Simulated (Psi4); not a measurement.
# Single-point calculation of BNH$_{4}$ (charge −1)

- system: BNH$_{4}$, charge −1, multiplicity 2
- method: wB97X-D/def2-TZVP, UKS (Psi4 1.11)

The geometry comes from this level: GFN2-xTB.

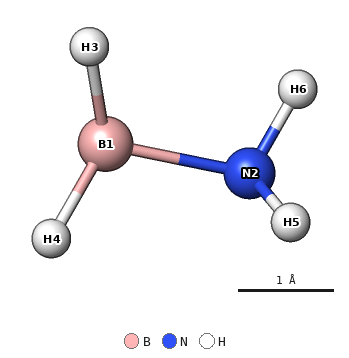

The input geometry (ball-and-stick view, seen at a tilt; atoms are numbered from 1 in the order of the input). Bond lengths as drawn: B–H 1.25 to 1.27 Å, B–N 1.57 Å and H–N 1.02 to 1.03 Å.

**Results in brief**

| quantity | value |
| --- | --- |
| outcome | converged |
| total energy | −81.970181 hartree |
| dispersion energy | −0.001010 hartree |
| basis functions | 86 |
| ⟨S²⟩ | 0.753 |
| hardware | 1 thread of Intel Xeon @ 2.50GHz (Skylake/Cascade Lake), 16 GiB of memory available, shared host |
| wall time | 6.6 s |
| peak memory | 0.41 GiB |

**Remarks**

The record of the run, not the program, notes: unbound anion.

**Input file (bh4n.py)**
```python
import psi4

psi4.set_memory('1600 MB')
psi4.set_num_threads(1)
psi4.set_output_file('psi4.out', False)

m = psi4.geometry("""
-1 2
B     -0.77327593    -1.29327187     0.34247507
N     -0.33090994     1.64194524     0.18617582
H      1.17208373    -2.50023994     1.08451382
H     -1.52635069    -2.13905659    -1.72976081
H      0.55977467     2.14296832    -1.46714557
H      0.89867816     2.14765484     1.58372277
units au
symmetry c1
""")

psi4.set_options({
    'basis': 'def2-TZVP',
    'reference': 'uks',
    'puream': True,
    'scf_type': 'pk',
    'dft_radial_points': 35,
    'dft_spherical_points': 110,
    'maxiter': 150,
})

E, wfn = psi4.energy("WB97X-D", return_wfn=True)
print('E =', round(E, 9))
```

Command:
```bash
python bh4n.py
```

**Log**
```
Psi4 1.11 release

   => Loading Basis Set <=

    Name: DEF2-TZVP
    Role: ORBITAL
    Keyword: BASIS

   => WB97X-D: Empirical Dispersion <=

    Chai and Head-Gordon Dispersion Correction

        s6 =       1.000000

         ---------------------------------------------------------
                                   SCF
                              UKS Reference
                        1 Threads,   1525 MiB Core
         ---------------------------------------------------------

  ==> Geometry <==

    Molecular point group: c1
    Full point group: C1

    Geometry (in Bohr), charge = -1, multiplicity = 2:

       Center              X                  Y                   Z               Mass
    ------------   -----------------  -----------------  -----------------  -----------------
         B           -0.358928944031    -1.582589689672     0.141238867738    11.009305360000
         N            0.083437045969     1.352627420328    -0.015060382262    14.003074004430
         H            1.586430715969    -2.789557759672     0.883277617738     1.007825032230
         H           -1.112003704031    -2.428374409672    -1.930997012262     1.007825032230
         H            0.974121655969     1.853650500328    -1.668381772262     1.007825032230
         H            1.313025145969     1.858337020328     1.382486567738     1.007825032230

  Running in c1 symmetry.

  Rotational constants: A =      3.78790  B =      0.75427  C =      0.69097 [cm^-1]
  Rotational constants: A = 113558.51681  B =  22612.41233  C =  20714.89684 [MHz]
  Nuclear repulsion =   30.167217754123133

  Charge       = -1
  Multiplicity = 2
  Electrons    = 17
  Nalpha       = 9
  Nbeta        = 8

  ==> Algorithm <==

  SCF Algorithm Type is PK.
  DIIS enabled.
  MOM disabled.
  Fractional occupation disabled.
  Guess Type is SAD.
  Energy threshold   = 1.00e-06
  Density threshold  = 1.00e-06
  Integral threshold = 1.00e-12

  ==> Primary Basis <==

  Basis Set: DEF2-TZVP
    Blend: DEF2-TZVP
    Number of shells: 38
    Number of basis functions: 86
    Number of Cartesian functions: 96
    Spherical Harmonics?: true
    Max angular momentum: 3

  ==> DFT Potential <==

   => LibXC <=

    Version 7.1.2

   => Composite Functional: WB97X-D <=

    wB97X-D Hyb-GGA Exchange-Correlation Functional

    Deriv               =              1
    GGA                 =           TRUE
    Meta                =          FALSE

    Exchange Hybrid     =           TRUE
    MP2 Hybrid          =          FALSE

   => Exchange-Correlation Functionals <=

    1.0000   wB97X-D range-separated functional

   => Exact (HF) Exchange <=

    0.7780            HF,LR [omega = 0.2000]
    0.2220               HF

   => LibXC Density Thresholds  <==

    XC_HYB_GGA_XC_WB97X_D:  1.00E-14

   => Molecular Quadrature <=

    Radial Scheme          =       TREUTLER
    Pruning Scheme         =           NONE
    Nuclear Scheme         =       TREUTLER

    Blocking Scheme        =         OCTREE
    BS radius alpha        =              1
    Pruning alpha          =              1
    Radial Points          =             35
    Spherical Points       =            110
    Total Points           =          22766
    Total Blocks           =            220
    Max Points             =            254
    Max Functions          =             86
    Weights Tolerance      =       1.00E-15

  ==> Integral Setup <==

  Using in-core PK algorithm.
   Calculation information:
      Number of atoms:                   6
      Number of AO shells:              38
      Number of primitives:             64
      Number of atomic orbitals:        96
      Number of basis functions:        86

      Integral cutoff                 1.00e-12
      Number of threads:                 1

  Performing in-core PK
  Using 20998233 doubles for integral storage.
  We computed 273144 shell quartets total.
  Whereas there are 274911 unique shell quartets.

  Computing range-separated integrals for PK
  We computed 273144 wK shell quartets total.
  Whereas there are 274911 wK unique shell quartets.

  ==> DiskJK: Disk-Based J/K Matrices <==

    J tasked:                  Yes
    K tasked:                  Yes
    wK tasked:                 Yes
    Omega:               2.000E-01
    Memory [MiB]:             1088
    Schwarz Cutoff:          1E-12

  Cached 100.0% of DFT collocation blocks in 0.054 [GiB].

  Minimum eigenvalue in the overlap matrix is 1.3406298232E-03.
  Reciprocal condition number of the overlap matrix is 1.9525029792E-04.
    Using symmetric orthogonalization.

  ==> Pre-Iterations <==

  SCF Guess: Superposition of Atomic Densities via on-the-fly atomic UHF (no occupation information).

   -------------------------
    Irrep   Nso     Nmo
   -------------------------
     A         86      86
   -------------------------
    Total      86      86
   -------------------------

  ==> Iterations <==

                        Total Energy        Delta E     RMS |[F,P]|

   @UKS iter SAD:   -81.14996513635869   -8.11500e+01   0.00000e+00
   @UKS iter   1:   -81.67675477026906   -5.26790e-01   8.84799e-03 DIIS/ADIIS
   @UKS iter   2:   -81.68206367679680   -5.30891e-03   9.18801e-03 DIIS/ADIIS
   @UKS iter   3:   -81.96742607498838   -2.85362e-01   7.75334e-04 DIIS/ADIIS
   @UKS iter   4:   -81.96978637122757   -2.36030e-03   2.43029e-04 DIIS/ADIIS
   @UKS iter   5:   -81.97012406961056   -3.37698e-04   6.32613e-05 DIIS
   @UKS iter   6:   -81.97017161964246   -4.75500e-05   1.64536e-05 DIIS
   @UKS iter   7:   -81.97017906958537   -7.44994e-06   6.57169e-06 DIIS
   @UKS iter   8:   -81.97018073295861   -1.66337e-06   2.39089e-06 DIIS
   @UKS iter   9:   -81.97018097700861   -2.44050e-07   1.01279e-06 DIIS
   @UKS iter  10:   -81.97018102704210   -5.00335e-08   3.67548e-07 DIIS
  Energy and wave function converged.

  ==> Post-Iterations <==

   Electrons on quadrature grid:
      Nalpha   =    9.0000019037 ; deviation = 1.904e-06
      Nbeta    =    7.9999943989 ; deviation = -5.601e-06
      Ntotal   =   16.9999963027 ; deviation = -3.697e-06

   @Spin Contamination Metric:   3.072695320E-03
   @S^2 Expected:                7.500000000E-01
   @S^2 Observed:                7.530726953E-01
   @S   Expected:                5.000000000E-01
   @S   Observed:                5.000000000E-01

    Orbital Energies [Eh]
    ---------------------

    Alpha Occupied:

       1A    -14.186060     2A     -6.595321     3A     -0.710118
       4A     -0.347030     5A     -0.333852     6A     -0.227230
       7A     -0.164861     8A     -0.116444     9A      0.018216

    Alpha Virtual:

      10A      0.278850    11A      0.323728    12A      0.337748
      13A      0.362808    14A      0.383698    15A      0.414894
      16A      0.441577    17A      0.445426    18A      0.566487
      19A      0.612791    20A      0.622581    21A      0.665984
      22A      0.708245    23A      0.750862    24A      0.756551
      25A      0.779023    26A      0.785868    27A      0.812424
      28A      0.857435    29A      0.900747    30A      1.027068
      31A      1.055212    32A      1.084123    33A      1.217039
      34A      1.253908    35A      1.379840    36A      1.457915
      37A      1.493508    38A      1.572947    39A      1.592818
      40A      1.741100    41A      1.767207    42A      1.890386
      43A      1.951051    44A      1.993796    45A      2.028692
      46A      2.066857    47A      2.069974    48A      2.140117
      49A      2.155902    50A      2.239393    51A      2.242917
      52A      2.275348    53A      2.331106    54A      2.339804
      55A      2.363906    56A      2.430110    57A      2.531708
      58A      2.618441    59A      2.678448    60A      2.729648
      61A      2.813542    62A      2.839428    63A      2.867069
      64A      2.901138    65A      2.995747    66A      3.133812
      67A      3.230387    68A      3.300015    69A      3.320995
      70A      3.383352    71A      3.575996    72A      3.744886
      73A      4.509263    74A      4.626198    75A      4.647792
      76A      4.846411    77A      4.877795    78A      5.033306
      79A      5.145923    80A      5.228818    81A      5.282214
      82A      5.367004    83A      5.725298    84A      5.915285
      85A     14.681786    86A     31.992599

    Beta Occupied:

       1A    -14.184878     2A     -6.589466     3A     -0.706587
       4A     -0.332683     5A     -0.325393     6A     -0.217517
       7A     -0.156372     8A     -0.105758

    Beta Virtual:

       9A      0.245183    10A      0.278516    11A      0.320854
      12A      0.338409    13A      0.364485    14A      0.381225
      15A      0.442164    16A      0.451028    17A      0.460727
      18A      0.573881    19A      0.618371    20A      0.629233
      21A      0.671355    22A      0.712066    23A      0.754803
      24A      0.770195    25A      0.784468    26A      0.795333
      27A      0.820442    28A      0.861326    29A      0.903095
      30A      1.030081    31A      1.061026    32A      1.095537
      33A      1.230648    34A      1.291480    35A      1.383450
      36A      1.460588    37A      1.497747    38A      1.576033
      39A      1.597307    40A      1.751240    41A      1.778540
      42A      1.903664    43A      1.956485    44A      1.998047
      45A      2.047859    46A      2.077956    47A      2.080759
      48A      2.170844    49A      2.189516    50A      2.251232
      51A      2.256627    52A      2.289896    53A      2.345326
      54A      2.359611    55A      2.375504    56A      2.450303
      57A      2.544338    58A      2.629642    59A      2.693533
      60A      2.742348    61A      2.819102    62A      2.845949
      63A      2.878711    64A      2.913870    65A      3.005616
      66A      3.141815    67A      3.236868    68A      3.306300
      69A      3.330533    70A      3.391178    71A      3.580427
      72A      3.749996    73A      4.513695    74A      4.628193
      75A      4.651626    76A      4.850340    77A      4.879908
      78A      5.037904    79A      5.150550    80A      5.233697
      81A      5.284825    82A      5.370268    83A      5.727920
      84A      5.917122    85A     14.696205    86A     31.993843

    Final Occupation by Irrep:
              A
    DOCC [     8 ]
    SOCC [     1 ]
    NA   [     9 ]
    NB   [     8 ]

  @UKS Final Energy:   -81.97018102704210

   => Energetics <=

    Nuclear Repulsion Energy =             30.1672177541231328
    One-Electron Energy =                -173.2702099452449715
    Two-Electron Energy =                  69.6299006420883728
    DFT Exchange-Correlation Energy =      -8.4960794022054067
    Empirical Dispersion Energy =          -0.0010100758032222
    VV10 Nonlocal Energy =                  0.0000000000000000
    Total Energy =                        -81.9701810270421021

  UHF NO Occupations:
  HONO-2 :    7  A 1.9997023
  HONO-1 :    8  A 1.9991255
  HONO-0 :    9  A 1.0000000
  LUNO+0 :   10  A 0.0008745
  LUNO+1 :   11  A 0.0002977
  LUNO+2 :   12  A 0.0002203
  LUNO+3 :   13  A 0.0001319

Computation Completed

Properties will be evaluated at   0.000000,   0.000000,   0.000000 [a0]

Properties computed using the SCF density matrix

 Multipole Moments:

 ------------------------------------------------------------------------------------
     Multipole            Electronic (a.u.)      Nuclear  (a.u.)        Total (a.u.)
 ------------------------------------------------------------------------------------

 L = 1.  Multiply by 2.5417464519 to convert [e a0] to [Debye]
 Dipole X            :         -0.6698203            1.5509884            0.8811681
 Dipole Y            :          1.3936157            0.0494988            1.4431145
 Dipole Z            :          0.4061038           -0.7328429           -0.3267391
 Magnitude           :                                                    1.7221484

 ------------------------------------------------------------------------------------

	total time  =          5 seconds =       0.08 minutes
```

**Standard output**
```
E = -81.970181027
```
